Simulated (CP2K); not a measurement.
**Core excitations of cyanamide**

Wanted: line positions and strengths at the C K and N K edges of cyanamide.

Method: linear-response TDDFT with core-valence separation, all-electron GAPW, in CP2K 2026.2.

## Step 1: Starting point

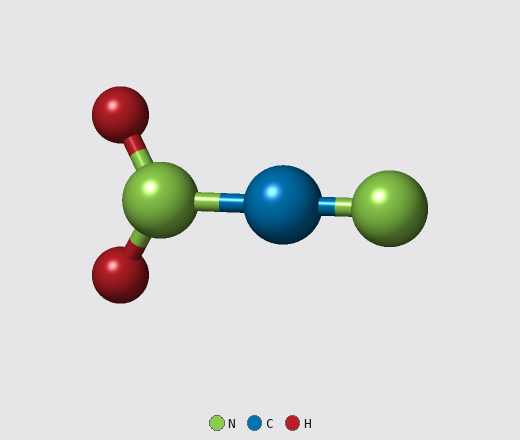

The cell as given, tilted (nitrogen green, carbon blue, hydrogen red).

Bond lengths: N1–C2 1.334 Å, C2–N3 1.155 Å, N1–H4 1.024 Å, N1–H5 1.024 Å. Angles: N1–C2–N3 179.1°, C2–N1–H4 119.6°, C2–N1–H5 119.6°, H4–N1–H5 112.7°.

## Step 2: Relaxing the start structure

The start structure is a rough guess, built from the bonding pattern.

Contents of run.inp:

```
&GLOBAL
  PROJECT mol
  RUN_TYPE GEO_OPT
  PRINT_LEVEL LOW
  PREFERRED_DIAG_LIBRARY SCALAPACK
&END GLOBAL
&MOTION
  &GEO_OPT
    OPTIMIZER BFGS
    MAX_ITER 60
    MAX_FORCE 6.0E-4
    MAX_DR 6.0E-3
    RMS_DR 3.0E-3
  &END GEO_OPT
&END MOTION
&FORCE_EVAL
  &DFT
    BASIS_SET_FILE_NAME BASIS_MOLOPT_UZH
    POTENTIAL_FILE_NAME POTENTIAL_UZH
    CHARGE 0
    &MGRID
      CUTOFF 320
      REL_CUTOFF 40
    &END MGRID
    &SCF
      EPS_SCF 1.0E-6
      MAX_SCF 60
    &END SCF
    &XC
      &XC_FUNCTIONAL PBE
      &END XC_FUNCTIONAL
    &END XC
  &END DFT
  &SUBSYS
    &CELL
      ABC 11 11 11
      PERIODIC XYZ
    &END CELL
    &TOPOLOGY
      &CENTER_COORDINATES
      &END CENTER_COORDINATES
    &END TOPOLOGY
    &COORD
      N    -0.555200    0.019100    0.137000
      C     0.775300   -0.036200    0.064300
      N     1.926900   -0.083300   -0.016900
      H    -1.036400    0.901200   -0.060500
      H    -1.110500   -0.800800   -0.124000
    &END COORD
    &KIND N
      BASIS_SET TZV2P-MOLOPT-PBE-GTH-q5
      POTENTIAL GTH-PBE-q5
    &END KIND
    &KIND C
      BASIS_SET TZV2P-MOLOPT-PBE-GTH-q4
      POTENTIAL GTH-PBE-q4
    &END KIND
    &KIND H
      BASIS_SET TZV2P-MOLOPT-PBE-GTH-q1
      POTENTIAL GTH-PBE-q1
    &END KIND
  &END SUBSYS
&END FORCE_EVAL
```

Run with:

```bash
$ OMP_NUM_THREADS=2 cp2k.psmp -i run.inp -o run.out
```

Numbers of over 12 decimals in the logs are rounded to 6 here.

Output:

```text
 [... set-up and first SCF ...]
    15 DIIS/Diag.  0.14E-05    0.6     0.00000060       -26.7367962016 -1.35E-12
  *** SCF run converged in    15 steps ***
  Electronic density on regular grids:        -16.0000000005       -0.0000000005
  Core density on regular grids:               15.9999999991       -0.0000000009
  Total charge density on r-space grids:       -0.0000000013
  Total charge density g-space grids:          -0.0000000013
  Overlap energy of the core charge distribution:               7.29956e-06
[...]
Total charge density on r-space grids:       -0.0000000005
  Total charge density g-space grids:          -0.0000000005
  Overlap energy of the core charge distribution:               5.18618e-06
  Self energy of the core charge distribution:                -65.839346
  Core Hamiltonian energy:                                     19.635261
  Hartree energy:                                              26.895920
  Exchange-correlation energy:                                 -7.430367
  Total energy:                                               -26.738528
 ENERGY| Total FORCE_EVAL ( QS ) energy [hartree]            -26.738528
```

It took 88 s on 2 threads of Arm Neoverse V2, shared host; peak memory 0.72 GiB.

The optimisation converged. Bond lengths (Å): N1–C2 1.349, C2–N3 1.171, N–H 1.017.

## Step 3: C K edge, PBEh(45%), aug-cc-pVTZ

One atom of each bonding pattern is excited: C2 (bonded to 2 N).

Contents of run.inp:

```
&GLOBAL
  PROJECT mol
  RUN_TYPE ENERGY
  PRINT_LEVEL LOW
  PREFERRED_DIAG_LIBRARY SCALAPACK
&END GLOBAL
&FORCE_EVAL
  &DFT
    BASIS_SET_FILE_NAME EMSL_BASIS_SETS
    POTENTIAL_FILE_NAME POTENTIAL
    AUTO_BASIS RI_XAS MEDIUM
    CHARGE 0
    &MGRID
      CUTOFF 300
      REL_CUTOFF 50
      NGRIDS 5
    &END MGRID
    &QS
      METHOD GAPW
    &END QS
    &POISSON
      PERIODIC NONE
      PSOLVER WAVELET
    &END POISSON
    &SCF
      SCF_GUESS ATOMIC
      EPS_SCF 1.0E-07
      MAX_SCF 60
    &END SCF
    &XC
      &XC_FUNCTIONAL
        &HYB_GGA_XC_PBEH
          _BETA 0.45
        &END HYB_GGA_XC_PBEH
      &END XC_FUNCTIONAL
      &HF
        FRACTION 0.45
        &MEMORY
          MAX_MEMORY 3000
        &END MEMORY
      &END HF
    &END XC
    &XAS_TDP
      &DONOR_STATES
        DEFINE_EXCITED BY_INDEX
        ATOM_LIST 2
        STATE_TYPES 1s
        N_SEARCH 3
        LOCALIZE
      &END DONOR_STATES
      TAMM_DANCOFF T
      N_EXCITED 30
      GRID C 150 200
      &KERNEL
        RI_REGION 3
        &XC_FUNCTIONAL
          &HYB_GGA_XC_PBEH
            _BETA 0.45
          &END HYB_GGA_XC_PBEH
        &END XC_FUNCTIONAL
        &EXACT_EXCHANGE
          FRACTION 0.45
        &END EXACT_EXCHANGE
      &END KERNEL
    &END XAS_TDP
    &LOCALIZE
    &END LOCALIZE
  &END DFT
  &SUBSYS
    &CELL
      ABC 12 12 12
      PERIODIC NONE
    &END CELL
    &TOPOLOGY
      &CENTER_COORDINATES
      &END CENTER_COORDINATES
    &END TOPOLOGY
    &COORD
      N    -0.583901    0.017523    0.187460
      C     0.757167   -0.033360    0.055258
      N     1.926329   -0.073152    0.005468
      H    -1.014959    0.892376   -0.102136
      H    -1.084637   -0.803387   -0.146049
    &END COORD
    &KIND N
      BASIS_SET aug-cc-pVTZ
      POTENTIAL ALL
    &END KIND
    &KIND C
      BASIS_SET aug-cc-pVTZ
      POTENTIAL ALL
    &END KIND
    &KIND H
      BASIS_SET aug-cc-pVTZ
      POTENTIAL ALL
    &END KIND
  &END SUBSYS
&END FORCE_EVAL
```

Output:

```text
[banner, memory and clock lines left out]
 [... set-up lines ...]
 [... banner ...]
 TOTAL NUMBERS AND MAXIMUM NUMBERS
  Total number of            - Atomic kinds:                                   3
                             - Atoms:                                          5
                             - Shell sets:                                    57
                             - Shells:                                        60
                             - Primitive Cartesian functions:                 88
                             - Cartesian basis functions:                    215
                             - Spherical basis functions:                    184
  Maximum angular momentum of the orbital basis functions:                     3
 SCF PARAMETERS         Density guess:                                    ATOMIC
                        max_scf:                                              60
                        max_scf_history:                                       0
                        max_diis:                                              4
                        eps_scf:                                        1.00E-07
                        eps_scf_history:                                0.00E+00
                        eps_diis:                                       1.00E-01
                        eps_eigval:                                     1.00E-05
                        level_shift [a.u.]:                             0.000000
                        Mixing method:                           DIRECT_P_MIXING
                        No outer SCF
 Extrapolation method: initial_guess
 Number of electrons:                                                         22
 Number of occupied orbitals:                                                 11
 Number of molecular orbitals:                                                11
 Number of orbital functions:                                                184
 Number of independent orbital functions:                                    184
 SCF WAVEFUNCTION OPTIMIZATION
  Step     Update method      Time    Convergence         Total energy    Change
     1 P_Mix/Diag. 0.40E+00   10.9     0.21379649      -149.2003266128 -1.49E+02
     2 P_Mix/Diag. 0.40E+00    2.2     0.12318589      -148.8979739887  3.02E-01
     3 P_Mix/Diag. 0.40E+00    2.1     0.08338797      -148.7725697320  1.25E-01
     4 DIIS/Diag.  0.15E-01    2.1     0.04742881      -148.7188851823  5.37E-02
     5 DIIS/Diag.  0.58E-01    2.1     0.01749959      -148.6683043630  5.06E-02
     6 P_Mix/Diag. 0.40E+00    2.1     0.04451478      -148.6625407690  5.76E-03
     7 DIIS/Diag.  0.47E-01    2.1     0.01402899      -148.6656998023 -3.16E-03
     8 DIIS/Diag.  0.22E-01    2.0     0.00647320      -148.6704122646 -4.71E-03
     9 DIIS/Diag.  0.54E-02    2.1     0.00161139      -148.6707110594 -2.99E-04
    10 DIIS/Diag.  0.35E-02    2.1     0.00065963      -148.6707295641 -1.85E-05
    11 DIIS/Diag.  0.22E-02    2.1     0.00023752      -148.6707331330 -3.57E-06
    12 DIIS/Diag.  0.54E-03    2.1     0.00010465      -148.6707352045 -2.07E-06
    13 DIIS/Diag.  0.23E-03    2.0     0.00004422      -148.6707352703 -6.58E-08
    14 DIIS/Diag.  0.10E-03    2.1     0.00001628      -148.6707352877 -1.74E-08
    15 DIIS/Diag.  0.40E-04    2.1     0.00001120      -148.6707352900 -2.34E-09
    16 DIIS/Diag.  0.12E-04    2.1     0.00000246      -148.6707352908 -7.57E-10
    17 DIIS/Diag.  0.92E-05    2.1     0.00000193      -148.6707352908 -3.79E-11
    18 DIIS/Diag.  0.30E-05    2.1     0.00000051      -148.6707352908 -3.14E-11
    19 DIIS/Diag.  0.20E-05    2.1     0.00000038      -148.6707352908 -1.34E-12
    20 DIIS/Diag.  0.85E-06    2.1     0.00000013      -148.6707352908 -1.14E-12
    21 DIIS/Diag.  0.32E-06    2.1     0.00000009      -148.6707352908 -3.13E-13
  *** SCF run converged in    21 steps ***
  Electronic density on regular grids:        -16.2023726621        5.7976273379
  Core density on regular grids:               22.0000000000       -0.0000000000
  Hard and soft densities (Lebedev):         -122.6602760704     -116.8626511184
  Total Rho_soft + Rho1_hard - Rho1_soft      -21.9999976141
  Total charge density (r-space):               0.0000023859
  Total Rho_soft + Rho0_soft (g-space):         0.0000023453
  Overlap energy of the core charge distribution:               2.04365e-05
  Self energy of the core charge distribution:               -127.532848
  Core Hamiltonian energy:                                    -21.264430
  Hartree energy:                                              45.389872
  Exchange-correlation energy:                                 -4.431106
  Hartree-Fock Exchange energy:                                -8.562028
  GAPW| Exc from hard and soft atomic rho1:                    -6.745621
  GAPW| local Eh = 1 center integrals:                        -25.524596
  Total energy:                                              -148.670735
  !===========================================================================!
  !                              XAS TDP                                      !
  !    Starting TDDFPT driven X-rays absorption spectroscopy calculations     !
  !===========================================================================!
  # Create and initialize the XAS_TDP environment
 LOCALIZE| The spread relative to a set of orbitals is computed
 LOCALIZE| Orbitals to be localized: Those with index between          1 and        3
 LOCALIZE| Spread defined by the Berry phase operator
 LOCALIZE| Optimal unitary transformation generated by Jacobi algorithm
  XAS_TDP| Reference calculation: Restricted Closed-Shell Kohn-Sham
  XAS_TDP| Tamm-Dancoff Approximation (TDA): On
  XAS_TDP| Transition Dipole Representation: VELOCITY
  XAS_TDP| EPS_PGF_XAS: 1.0E-05 (= EPS_PGF_ORB)
  XAS_TDP| EPS_FILTER: 1.0E-10
  XAS_TDP| Radial Grid(s) Info: Kind,  na,  nr
                                   C, 150, 200
  XAS_TDP| RI Region's Radius:  3.00 Ang
  XAS_TDP| XC Kernel Functional(s) used for the kernel:
 [... set-up lines ...]
  XAS_TDP| Exact Exchange Kernel: Yes
  EXACT_EXCHANGE| Scale: 0.450
  EXACT_EXCHANGE| Potential : Coulomb
  EXACT_EXCHANGE| EPS_SCREENING: 1.0E-08
  XAS_TDP| Overlap matrix occupation:  1.00
  # Localizing core orbitals for better identification
    Spread Functional     sum_in -w_i ln(|z_in|^2)    sum_in w_i(1-|z_in|^2)
                          sum_in w_i(1-|z_in|^2)/n
    Initial Spread (Berry) :                 0.2406262326        0.2403729011
                                             0.0801243004
    Localization by iterative Jacobi rotation
    Localization  for spin   1 converged in      1 iterations
    Spread Functional     sum_in -w_i ln(|z_in|^2)    sum_in w_i(1-|z_in|^2)
                          sum_in w_i(1-|z_in|^2)/n
    Total Spread (Berry) :                   0.2406238090        0.2403704823
                                             0.0801234941
  # Diagonalize localized MOs wrt the KS matrix in the subspace of each excited
    atom for better donor state identification.
  # Assign the relevant subset of the    3  lowest energy MOs to excited atoms
                    Associated    Associated        Distance to   MO spread (Ang^2)
  Spin  MO index    atom index     atom kind    MO center (Ang)   -w_i ln(|z_ij|^2)
     1         3             2             C          1.249E-04           2.764E-02
  # Integrating the xc kernel on the atomic grids ...
      Excited atom, natoms in RI_REGION:
                 2                    5
  # Computing the RI 3-center Coulomb integrals ...
  # Computing the RI 3-center Exchange integrals for batch    1(/   1) of 1 atoms of kind: C
  # Start of calculations for donor state of type 1s for atom   2 of kind C
    The following localized MO(s) have been associated with the donor state(s)
    based on the overlap with the components of a minimal STO basis:
                                             Spin   MO index     overlap(sum)
                                                1          3          1.01006
    The next best overlap for spin 1 is 0.00000 for MO with index    1
    Mulliken population analysis retricted to the associated MO(s) yields:
                                                  Spin  MO index     charge
                                                     1         3      1.012
    Calculations done:
    First singlet XAS excitation energy (eV):                282.838913
  !===========================================================================!
  !     End of TDDFPT driven X-rays absorption spectroscopy calculations      !
  !===========================================================================!
 ENERGY| Total FORCE_EVAL ( QS ) energy [hartree]           -148.670735
```

Run time: 59 s. Hardware: 2 threads; peak memory 1.9 GiB; 1.7 min of CPU time.

184 basis functions. The leading line of an atom is its first one with 35 % of the strongest within 2.5 eV of its lowest line over the strength cut. The first lines with a strength over 0.0015, states within 0.01 eV together:

| atom | energy (eV) | states | strength, one atom |
| --- | --- | --- | --- |
| C2 (bonded to 2 N) | 282.84 | 1 | 0.0577 |
|  | 283.65 | 1 | 0.0692 |
|  | 284.65 | 1 | 0.0025 |
|  | 287.62 | 1 | 0.0040 |
|  | 288.03 | 1 | 0.0036 |
|  | 288.12 | 1 | 0.0040 |
|  | 289.23 | 1 | 0.0025 |

On this uncorrected scale the thresholds (GW2X ionisation energy less its shift, from the run below) lie at C2 287.7 eV; lines above them are discretised continuum.

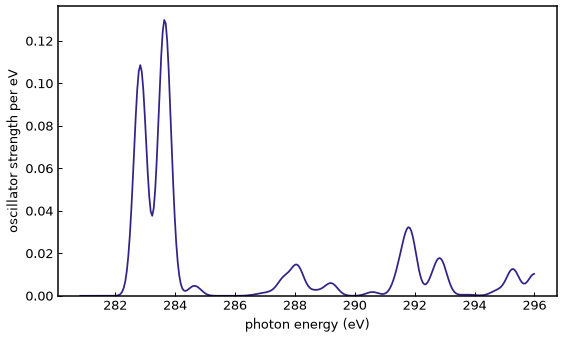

The C K spectrum of all atoms, Gaussian full width 0.5 eV.

## Step 4: GW2X correction, C K edge

Changed: GW2X switched on. The orbitals of the earlier run with this functional and basis are copied in, so most of the SCF is skipped.

Changes to run.inp since step 3:

```diff
@@ -25,3 +25,3 @@
     &SCF
-      SCF_GUESS ATOMIC
+      SCF_GUESS RESTART
       EPS_SCF 1.0E-07
@@ -64,2 +64,4 @@
       &END KERNEL
+      &GW2X
+      &END GW2X
     &END XAS_TDP
```

Output:

```text
 [... SCF ...]
 Total energy:                                              -148.670735
 [...]
  # Start of calculations for donor state of type 1s for atom   2 of kind C
    The following localized MO(s) have been associated with the donor state(s)
    based on the overlap with the components of a minimal STO basis:
                                             Spin   MO index     overlap(sum)
                                                1          3          1.01006
    The next best overlap for spin 1 is 0.00000 for MO with index    1
    Mulliken population analysis retricted to the associated MO(s) yields:
                                                  Spin  MO index     charge
                                                     1         3      1.012
    - GW2X correction for donor MO with spin  1 and MO index    3:
                             iteration                convergence (eV)
                                     1                       12.068852
                                     2                        1.661710
                                     3                        0.013793
                                     4                        0.000001
      Final GW2X shift for this donor MO (eV):   5.355210
    Calculations done:
    First singlet XAS excitation energy (eV):                288.194126
    Ionization potentials for XPS (GW2X):                    293.052244
  !===========================================================================!
  !     End of TDDFPT driven X-rays absorption spectroscopy calculations      !
  !===========================================================================!
 ENERGY| Total FORCE_EVAL ( QS ) energy [hartree]           -147.958710
```

Run time: 19 s. Hardware: 2 threads; peak memory 2 GiB; 32 s of CPU time.

The closing ENERGY line (-147.959 Ha) differs from the SCF total energy (-148.671 Ha); it is printed after the GW2X step and isn't used here.

Against PBEh(45%) in aug-cc-pVTZ, the leading line moves by +5.35 eV, to 288.19 eV.

```csv
atom,GW2X shift (eV),core ionisation energy (eV),leading line (eV),term value (eV)
C2,5.36,293.05,288.19,4.86
```

## Step 5: N K edge, PBEh(45%), aug-cc-pVTZ

One atom of each bonding pattern is excited: N1 (bonded to C and 2 H) and N3 (bonded to C).

Changes to run.inp since step 4:

```diff
@@ -45,4 +45,4 @@
         DEFINE_EXCITED BY_INDEX
-        ATOM_LIST 2
-        STATE_TYPES 1s
+        ATOM_LIST 1 3
+        STATE_TYPES 1s 1s
         N_SEARCH 3
@@ -52,3 +52,3 @@
       N_EXCITED 30
-      GRID C 150 200
+      GRID N 150 200
       &KERNEL
@@ -64,4 +64,2 @@
       &END KERNEL
-      &GW2X
-      &END GW2X
     &END XAS_TDP
```

Output:

```text
 [... SCF ...]
 Total energy:                                              -148.670735
 [...]
  # Start of calculations for donor state of type 1s for atom   1 of kind N
    The following localized MO(s) have been associated with the donor state(s)
    based on the overlap with the components of a minimal STO basis:
                                             Spin   MO index     overlap(sum)
                                                1          1          1.00278
[...]
Mulliken population analysis retricted to the associated MO(s) yields:
                                                  Spin  MO index     charge
                                                     1         2      1.007
    Calculations done:
    First singlet XAS excitation energy (eV):                394.917539
  !===========================================================================!
  !     End of TDDFPT driven X-rays absorption spectroscopy calculations      !
  !===========================================================================!
 ENERGY| Total FORCE_EVAL ( QS ) energy [hartree]           -148.670735
```

Elapsed: 24 s, on 2 threads; peak memory 1.9 GiB; 41 s of CPU time.

184 basis functions. The leading line of an atom is its first one with 35 % of the strongest within 2.5 eV of its lowest line over the strength cut. The first lines with a strength over 0.0015, states within 0.01 eV together:

```csv
atom,energy (eV),states,"strength, one atom"
N1 (bonded to C and 2 H),398.43,1,0.0047
,399.14,1,0.0197
,400.33,1,0.0247
,400.47,1,0.0102
,401.00,1,0.0194
,401.21,1,0.0017
,401.79,1,0.0073
N3 (bonded to C),394.92,1,0.0594
,396.38,1,0.0522
,397.71,1,0.0026
,400.15,1,0.0059
,401.77,1,0.0040
,402.13,1,0.0047
,402.60,1,0.0043
```

On this uncorrected scale the thresholds (GW2X ionisation energy less its shift, from the run below) lie at N1 402.1 and N3 400.1 eV; lines above them are discretised continuum.

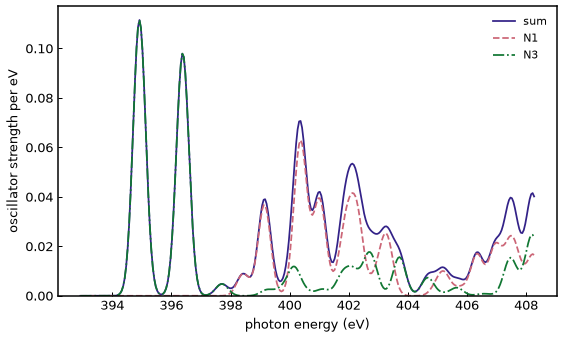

The N K spectrum of all atoms, Gaussian full width 0.5 eV.

(Continued in part 2 of 2.)

[Banner, clock and machine lines of the logs are left out without a mark of their own.]

[Logs are printed without paths, hosts, clocks, repeated set-up lines and the standing remarks that a program may print on its own settings, such as how far it seeks lower states.]

[Hosts, paths, dates, database ids (printed as entryN), source tags and the programs' standing remarks are cut or masked in the printed files.]
